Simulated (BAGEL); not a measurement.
# AlH3 (SMILES [H][Al]([H])[H]): CASSCF(6,7)/def2-SVP (density fitting with svp-jkfit, Cartesian functions, 2 states averaged)

What is the energy difference between two shapes of AlH3 at CASSCF(6,7)/def2-SVP (density fitting with svp-jkfit, Cartesian functions, 2 states averaged)? 

Program for the calculation: BAGEL 1.2.2.

9 further runs of the same task are left out: 5 that didn't finish, 4 set aside as unsound or not needed.

### 1 The molecule

AlH3: 4 atoms, total charge 0, spin state singlet. SMILES: `[H][Al]([H])[H]`. The shape comes from GFN2-xTB, which is rough for such elements, and wasn't checked as a minimum.

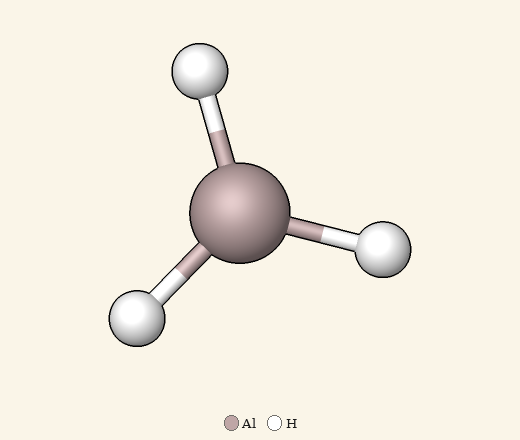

The structure, seen from a chosen angle (aluminium light grey, hydrogen white).

### 2 Energy and gradient at CASSCF(6,7)/def2-SVP (density fitting with svp-jkfit, Cartesian functions, 2 states averaged)

job.json reads:

```json
{ "bagel": [

{
  "title": "molecule",
  "basis": "svp",
  "df_basis": "svp-jkfit",
  "angstrom": true,
  "cartesian": true,
  "geometry": [
    { "atom": "Al", "xyz": [      -0.000010,      -0.000020,       0.000020 ] },
    { "atom": "H", "xyz": [       1.552650,      -0.030520,       0.014610 ] },
    { "atom": "H", "xyz": [      -0.749810,       1.359840,      -0.019120 ] },
    { "atom": "H", "xyz": [      -0.802830,      -1.329300,       0.004480 ] }
  ]
},

{
  "title": "hf"
},

{
  "title": "force",
  "target": 0,
  "method": [
    {
      "title": "casscf",
      "nstate": 2,
      "nact": 7,
      "nclosed": 5,
      "maxiter": 200,
      "natocc": true,
      "canonical": true
    }
  ]
}

]}
```

On the command line:

```console
$ BAGEL_NUM_THREADS=1 BAGEL job.json > job.out
```

What it wrote:

```text
* using 1 threads per process

  ===============================================================
  ===============================================================

  Cartesian basis functions are used
  *** Geometry ***

  { "atom" : "Al", "xyz" : [     -0.000019,     -0.000038,      0.000038 ] },
  { "atom" : "H", "xyz" : [      2.934083,     -0.057674,      0.027609 ] },
  { "atom" : "H", "xyz" : [     -1.416936,      2.569725,     -0.036132 ] },
  { "atom" : "H", "xyz" : [     -1.517129,     -2.512013,      0.008466 ] },

  Number of auxiliary basis functions:      215

  Since a DF basis is specified, we compute 2- and 3-index integrals:
    o Being stored without compression. Storage requirement is 0.002 GB

  Number of basis functions:       34
  Number of electrons      :       16

    * METHOD: MOLECULE                             0.02

  *** RHF ***

  === Nuclear Repulsion ===
    13.8794596461

      * DIIS with orbital gradients will be used.

  === RHF iteration (svp) ===
      0       -236.81613654          0.07304509           0.00
      1       -243.02520505          0.07001614           0.00
      2       -243.49315141          0.02459049           0.00
[... 6 lines of this table left out ...]
      9       -243.55902480          0.00000000           0.00
    * SCF iteration converged.

    * Permanent dipole moment:
           (    0.000032,     0.000065,    -0.000069) a.u.

    * METHOD: HF                                   0.03

  The gradients will be computed analytically.
  ---------------------------
      CASSCF calculation
  ---------------------------

    * nstate   :      2
    * nclosed  :      5
    * nact     :      7
    * nvirt    :     22
  === CASSCF iteration (svp) ===

    * Using the second-order algorithm

      0  0      -243.56547526     7.89e-03      0.01
      0  1      -243.34488921     0.00e+00      0.01

[... 166 lines of this table left out ...]
     56  1      -243.40288855     0.00e+00      0.03

    * Second-order optimization converged. *

     guess   0:   closed 111....              open .......
     guess   1:   closed 11.....              open ..11...

  === FCI iteration ===

      0  0      -243.55536840     6.43e-03      0.00
      0  1      -243.32821800     7.34e-03      0.00

[... 49 lines of this table left out ...]
     17  1 *    -243.40288855     7.56e-11      0.00

     * ci vector, state   0, <S^2> = -0.0000
       222....     0.9817432932
       22..2..    -0.0731251457
       2.2...2    -0.0679625768

     * ci vector, state   1, <S^2> = 0.0000
       22ab...     0.6758317595
       22ba...     0.6758317595
       a2bba..    -0.1026394657
       b2aab..    -0.1026394657
       22.b.a.     0.0766673073
       22.a.b.     0.0766673073
       2baab..     0.0645831442
       2abba..     0.0645831442
       a2abb..     0.0523970484
       b2baa..     0.0523970484
       a2bab..    -0.0502424173
       b2aba..    -0.0502424173
    * Permanent dipole moment: Unrelaxed
           (    0.026911,     0.044576,    -0.000213) a.u.

  === CASSCF Z-vector iteration ===

         0      0.0003244015     0.0005348628      0.01
         1      0.0001941168     0.0003120037      0.01
         2      0.0001384741     0.0001541570      0.01
[... 19 lines of this table left out ...]
        22      0.0000000027     0.0000000034      0.01
    * Permanent dipole moment: Relaxed
           (    0.003500,     0.005805,    -0.000081) a.u.

  * Nuclear energy gradient

    o Atom   0
        x         -0.0003978862
        y         -0.0006439040
        z          0.0000044321
    o Atom   1
        x         -0.0152972837
        y          0.0004568200
        z         -0.0001462254
    o Atom   2
        x          0.0075298265
        y         -0.0133353935
        z          0.0001882522
    o Atom   3
        x          0.0081653434
        y          0.0135224775
        z         -0.0000464589
  * Gradient computed with                              0.27

    * METHOD: FORCE                                1.87

  ===============================================================
```

It took 2.2 s on 1 thread of Intel Xeon 6975P-C (Granite Rapids), shared host.

### 3 The distorted shape

calc.json reads:

```json
{ "bagel": [

{
  "title": "molecule",
  "basis": "svp",
  "df_basis": "svp-jkfit",
  "angstrom": true,
  "cartesian": true,
  "geometry": [
    { "atom": "Al", "xyz": [    0.102480,    0.040210,   -0.005016 ] },
    { "atom": "H", "xyz": [    1.674481,    0.042691,    0.070148 ] },
    { "atom": "H", "xyz": [   -0.622625,    1.386286,    0.058317 ] },
    { "atom": "H", "xyz": [   -0.948489,   -1.357450,   -0.071588 ] }
  ]
},
{ "title": "hf" },
{
  "title": "force",
  "target": 0,
  "method": [
    {
      "title": "casscf",
      "nstate": 2,
      "nact": 7,
      "nclosed": 5,
      "maxiter": 200,
      "natocc": true,
      "canonical": true
    }
  ]
}

]}
```

On the command line:

```console
$ BAGEL_NUM_THREADS=1 BAGEL calc.json > calc.out
```

What it wrote:

```text
* using 1 threads per process

  ===============================================================
  ===============================================================

  Cartesian basis functions are used
  *** Geometry ***

  { "atom" : "Al", "xyz" : [      0.193659,      0.075986,     -0.009479 ] },
  { "atom" : "H", "xyz" : [      3.164310,      0.080674,      0.132561 ] },
  { "atom" : "H", "xyz" : [     -1.176591,      2.619701,      0.110203 ] },
  { "atom" : "H", "xyz" : [     -1.792384,     -2.565209,     -0.135282 ] },

  Number of auxiliary basis functions:      215

  Since a DF basis is specified, we compute 2- and 3-index integrals:
    o Being stored without compression. Storage requirement is 0.002 GB

  Number of basis functions:       34
  Number of electrons      :       16

    * METHOD: MOLECULE                             0.02

  *** RHF ***

  === Nuclear Repulsion ===
    13.3656607475

      * DIIS with orbital gradients will be used.

  === RHF iteration (svp) ===
      0       -236.77730988          0.07297957           0.00
      1       -242.95943631          0.07314410           0.00
      2       -243.46463359          0.02774105           0.00
[... 7 lines of this table left out ...]
     10       -243.55176581          0.00000000           0.00
    * SCF iteration converged.

    * Permanent dipole moment:
           (   -0.166399,    -0.050880,     0.052662) a.u.

    * METHOD: HF                                   0.03

  The gradients will be computed analytically.
  ---------------------------
      CASSCF calculation
  ---------------------------

    * nstate   :      2
    * nclosed  :      5
    * nact     :      7
    * nvirt    :     22
  === CASSCF iteration (svp) ===

    * Using the second-order algorithm

      0  0      -243.56016402     8.25e-03      0.01
      0  1      -243.35979062     0.00e+00      0.01

[... 43 lines of this table left out ...]
     15  1      -243.41309961     0.00e+00      0.03

    * Second-order optimization converged. *

     guess   0:   closed 111....              open .......
     guess   1:   closed 11.....              open ..11...

  === FCI iteration ===

      0  0      -243.54682504     6.51e-03      0.00
      0  1      -243.33846965     7.16e-03      0.00

[... 52 lines of this table left out ...]
     18  1 *    -243.41309961     8.32e-11      0.00

     * ci vector, state   0, <S^2> = 0.0000
       222....    -0.9779031098
       22..2..     0.0931909936
       2.2...2     0.0513608419

     * ci vector, state   1, <S^2> = 0.0000
       22ab...     0.6736845807
       22ba...     0.6736845807
       a2bba..    -0.0947712362
       b2aab..    -0.0947712362
       22.ba..    -0.0868568689
       22.ab..    -0.0868568689
    * Permanent dipole moment: Unrelaxed
           (   -0.186141,    -0.062223,     0.044682) a.u.

  === CASSCF Z-vector iteration ===

         0      0.0003387157     0.0005374177      0.01
         1      0.0002206549     0.0002990521      0.01
         2      0.0001425521     0.0001639012      0.01
[... 35 lines of this table left out ...]
        38      0.0000000030     0.0000000056      0.01
    * Permanent dipole moment: Relaxed
           (   -0.144899,    -0.052611,     0.046079) a.u.

  * Nuclear energy gradient

    o Atom   0
        x          0.0172796087
        y          0.0339985962
        z         -0.0003989688
    o Atom   1
        x         -0.0088121857
        y          0.0040100828
        z          0.0006303560
    o Atom   2
        x          0.0101270776
        y         -0.0204107160
        z         -0.0000527407
    o Atom   3
        x         -0.0185945007
        y         -0.0175979629
        z         -0.0001786465
  * Gradient computed with                              0.42

    * METHOD: FORCE                                0.90

  ===============================================================
```

It took 1.3 s on 1 thread of Intel Xeon 6975P-C (Granite Rapids), shared host.

### 4 What came out

At CASSCF(6,7)/def2-SVP (density fitting with svp-jkfit, Cartesian functions, 2 states averaged):

```
                                                          quantity          value
                      first shape: energy of the lowest of 2 roots  -243.59774 Eh
                          first shape: dipole moment (lowest root)         0.02 D
                             first shape: largest force on an atom     0.812 eV/Å
    first shape: lowest excitation energy within this active space        5.30 eV
                  distorted shape: energy of the lowest of 2 roots  -243.59353 Eh
                      distorted shape: dipole moment (lowest root)         0.41 D
                         distorted shape: largest force on an atom     1.961 eV/Å
distorted shape: lowest excitation energy within this active space        4.91 eV
                            energy change with the atoms displaced       0.115 eV
```

With the atoms displaced the energy rises by 0.11 eV (2.6 kcal/mol). The first shape isn't relaxed at this level, so the change isn't measured from a minimum. The largest force (first shape) is 0.81 eV/Å: the shape isn't a stationary point for this species at this level. The orbitals (first shape) are averaged over several states, so each root lies above its own optimum (it can stand above Hartree-Fock), and forces and dipoles share that bias. The orbitals (distorted shape) are averaged over several states, so each root lies above its own optimum (it can stand above Hartree-Fock), and forces and dipoles share that bias.
